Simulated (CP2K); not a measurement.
# Fluorocarbonylbenzene: C 1s absorption

Fluorocarbonylbenzene (C₇H₅FO) as a free molecule: its C 1s excitations, computed by linear-response time-dependent DFT in CP2K (PBE with 45 % exact exchange, aug-cc-pVDZ basis) at a relaxed geometry; the core level is corrected by the GW2X method. Each line is drawn as a Gaussian of 0.5 eV full width. Dashed lines mark the ionisation thresholds that lie within the plot.

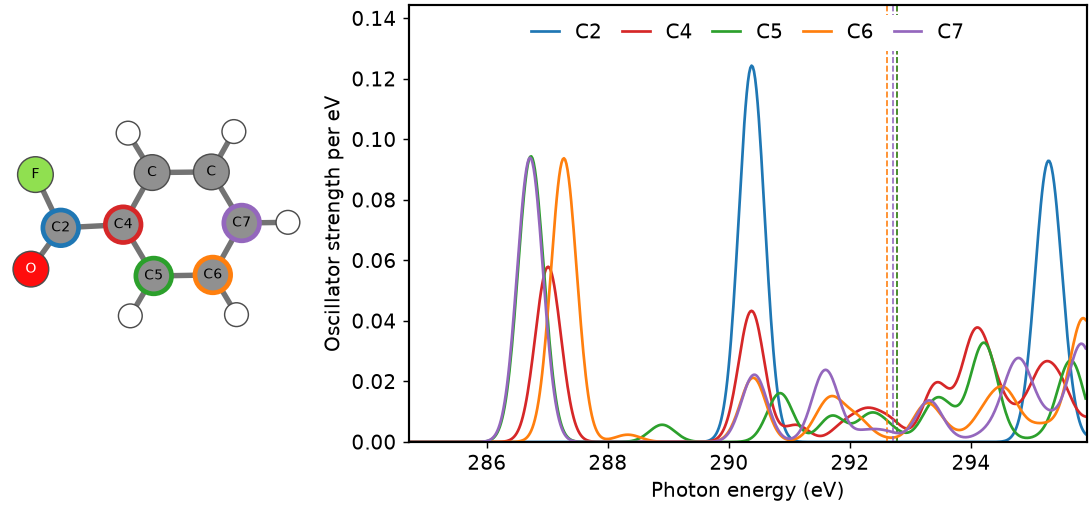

The first maxima lie at 286.7 eV for C7 (bonded to two C and H), 286.7 eV for C5 (bonded to two C and H), 287.0 eV for C4 (bonded to three C), 287.3 eV for C6 (bonded to two C and H) and 290.4 eV for C2 (bonded to C, F and O). The level of C2 is the deepest: its ionisation energy, 297.6 eV, exceeds that of C6 by 5.0 eV. C5 and C6 stand for several atoms each with the same bonds; the curves are for one atom. Against measured spectra such C 1s lines come out up to 2.5 eV too high, by how much varies from molecule to molecule. Vibrations aren't included. Past the threshold the finite basis replaces the continuum by separate lines, which shouldn't be read one by one.

Measured cost: 79 s on 2 threads of Arm Neoverse V1, shared host (CP2K, core-level spectrum, PBEh(45%), all-electron, C7H5FO, 14 atoms, basis aug-cc-pVDZ).
